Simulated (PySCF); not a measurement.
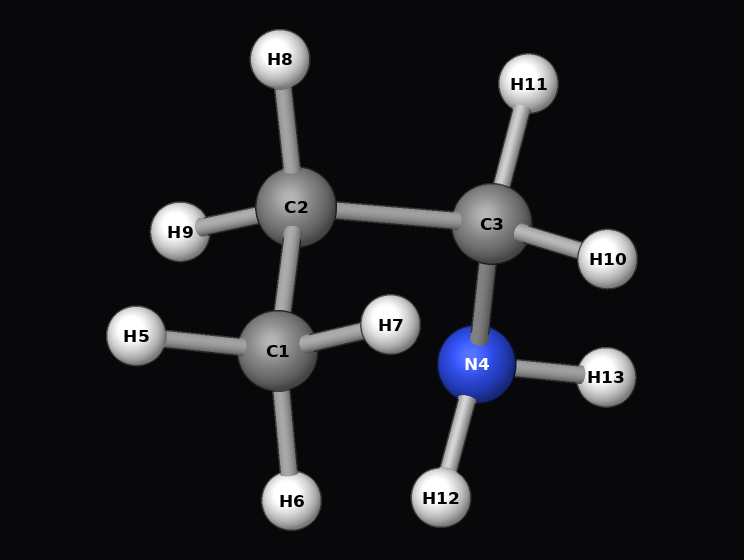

The questions are on isotropic NMR shieldings of the H atoms. Geometry: a distorted geometry made from a computed GFN2-xTB structure, not a minimum. Level of theory: GIAO PBE0/pcSseg-1 NMR shielding, non-relativistic, gas phase (PySCF 2.14.0).

**Which H atom is the most shielded (lowest chemical shift)?**

H12 (31.24 ppm).

**Which H atom is the least shielded (highest chemical shift)?**

H11 (28.65 ppm).

**How wide is the range of H shifts?**

2.59 ppm.

List the isotropic NMR shieldings of the H atoms.

```json
{"atom": "H5", "σ (ppm)": "30.54"}
{"atom": "H6", "σ (ppm)": "30.67"}
{"atom": "H7", "σ (ppm)": "30.95"}
{"atom": "H8", "σ (ppm)": "29.97"}
{"atom": "H9", "σ (ppm)": "30.26"}
{"atom": "H10", "σ (ppm)": "28.87"}
{"atom": "H11", "σ (ppm)": "28.65"}
{"atom": "H12", "σ (ppm)": "31.24"}
{"atom": "H13", "σ (ppm)": "31.07"}
```

The PBE0/pcSseg-1 NMR shielding run behind this (13 atoms in its input) took 6 s of wall time on one thread (processor not recorded).
